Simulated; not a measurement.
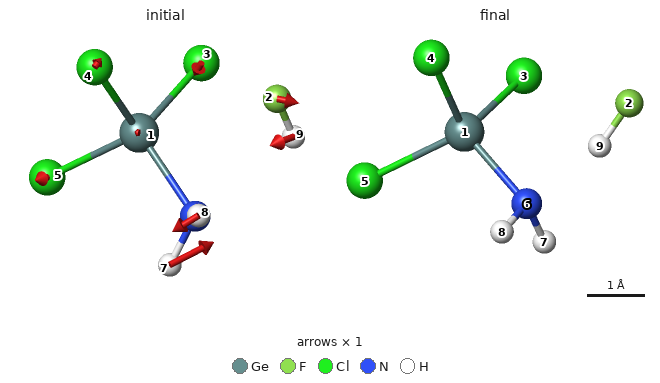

The structure of GeNH3Cl3F before (left) and after (right) a relaxation, at one scale. The red arrows give the displacements, at their true length.

The picture is a ball-and-stick view, seen at a tilt.

The run was meant to prepare an end point of a later path (reaction) calculation, from a guessed geometry; whether the relaxed structure still is that end point isn't judged here.

Computed with RKS PBE0-D4/def2-SVP. Settings: no spin polarisation; force threshold 0.03 eV/Å; at most 50 steps.

### Describe what moved and what it gained.

After 9 accepted moves (11 points after the start) the energy has fallen by 4.91 kcal/mol. The largest force component goes from 0.92 to 0.025 eV/Å. The line search rejected the trial steps at points 6, 9 of the run, counted from 0. The forces were under the threshold at step 8 (counted from 0), but the run went on from there. H7 moves most after the best rigid fit: 0.94 Å. By element the largest moves are H 0.94 Å, F 0.40 Å, Cl 0.35 Å, N 0.24 Å, Ge 0.09 Å. Some distances before and after: Ge1–N6 1.874 → 1.831 Å, F2–H9 0.925 → 0.943 Å, Ge1–Cl3 2.133 → 2.120 Å, Ge1–Cl5 2.148 → 2.144 Å. Bond angles that change, for instance: Cl5–Ge1–N6 106.3° → 111.9°, Cl4–Ge1–N6 113.2° → 108.0°, Cl3–Ge1–N6 112.4° → 108.2°. Among other motions, groups turn about Ge1–N6 by about 60°. Cost: 32 s on 4 threads of Arm Neoverse V2 (shared host), peak memory 0.39 GiB.

Limits of the set-up: the start holds two separate molecules, 2.3 Å apart at their closest, whose relative position is a soft coordinate.
